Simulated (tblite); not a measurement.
Frequency calculation of C5H8OSi2

- system: C5H8OSi2, SMILES C#CC1([SiH2]O[SiH3])C=C1
- method: GFN2-xTB harmonic vibrations, gas phase (tblite 0.8.0)

It belongs to a series of runs on one base structure; here: terminal O group replaced by H.

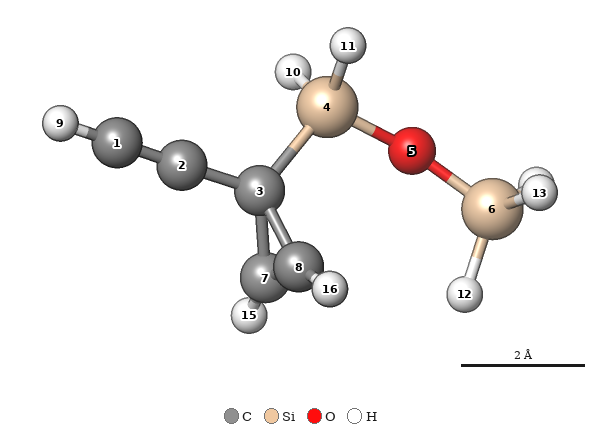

*The input geometry (ball-and-stick view, seen at a tilt; atoms are numbered from 1 in the order of the input).*

## Input file
```
{"job": {"kind": "ir", "xc": "GFN2-xTB", "basis": "xTB"}, "charge": 0, "multiplicity": 1}
C     -3.315268     0.619797    -1.554414
C     -2.295484     0.422683    -0.954995
C     -1.064588     0.193577    -0.260654
Si     0.524534     0.316901    -1.286970
O      1.761374     0.077360    -0.265823
Si     2.709683     0.135859     1.042390
C     -1.111950    -0.730662     0.948990
C     -1.033063     0.529413     1.225619
H     -4.210070     0.793645    -2.074104
H      0.634056    -0.760974    -2.267580
H      0.678606     1.650050    -1.867119
H      1.989225    -0.489707     2.151627
H      2.993601     1.542240     1.325318
H      3.907695    -0.608463     0.665673
H     -1.181743    -1.748245     1.242596
H     -0.994205     1.332955     1.918033
```

The first line tells a small driver script what to run in tblite; the rest is the geometry in Å.

Run as:
```bash
OMP_NUM_THREADS=1 python <driver script> task.json out
```

## Log
```
mode    cm-1     km/mol
  1     -27.2      0.21
  2      24.2      0.02
  3      62.5      1.56
  4      66.7      2.48
  5     109.9      1.46
  6     155.2      4.27
  7     180.5      0.71
  8     239.2      0.02
  9     290.3      6.89
 10     420.3      5.49
 11     454.6      0.16
 12     525.4     98.19
 13     543.2     17.14
 14     574.0      6.93
 15     585.0      3.00
 16     607.2     70.83
 17     615.1     77.85
 18     644.1      7.40
 19     658.1      2.52
 20     661.1     18.18
 21     725.7     42.61
 22     741.7    454.43
 23     768.5    162.16
 24     777.2    348.66
 25     786.2    298.56
 26     805.1      4.57
 27     826.0    279.36
 28     904.8      8.02
 29     914.6      1.41
 30    1069.1     25.61
 31    1106.8    659.22
 32    1193.9     13.73
 33    1773.3     10.16
 34    2242.6    208.61
 35    2252.8    310.18
 36    2261.6    566.86
 37    2265.8     42.32
 38    2275.3    167.13
 39    2285.3    195.06
 40    3224.9      6.25
 41    3249.1      6.56
 42    3388.1      1.05
```

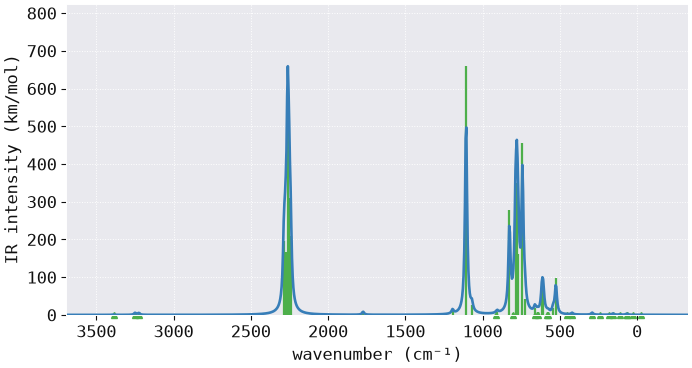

*Harmonic infrared spectrum, unscaled: sticks (degenerate modes added up, dark ones marked on the axis) with a Lorentzian envelope of 16 cm⁻¹ full width, scaled to the tallest stick; imaginary modes are drawn at negative wavenumbers.*

42 modes from 27i to 3388 cm⁻¹, 1 imaginary beyond 8i (27i cm⁻¹): not a clean minimum; so soft a mode can be a shallow saddle, an incomplete relaxation or noise of the force constants. The strongest line is at 1107 cm⁻¹ (659 km/mol).

## Key numbers

```tsv
quantity	value
outcome	converged
total energy	−605.3710 eV
zero-point energy	61.8360 kcal/mol
hardware	1 CPU thread, shared host
wall time	1.5 s
peak memory	0.18 GiB
```

Hardware: one thread of Intel Xeon at 2.7 GHz. The machine was shared with other jobs.
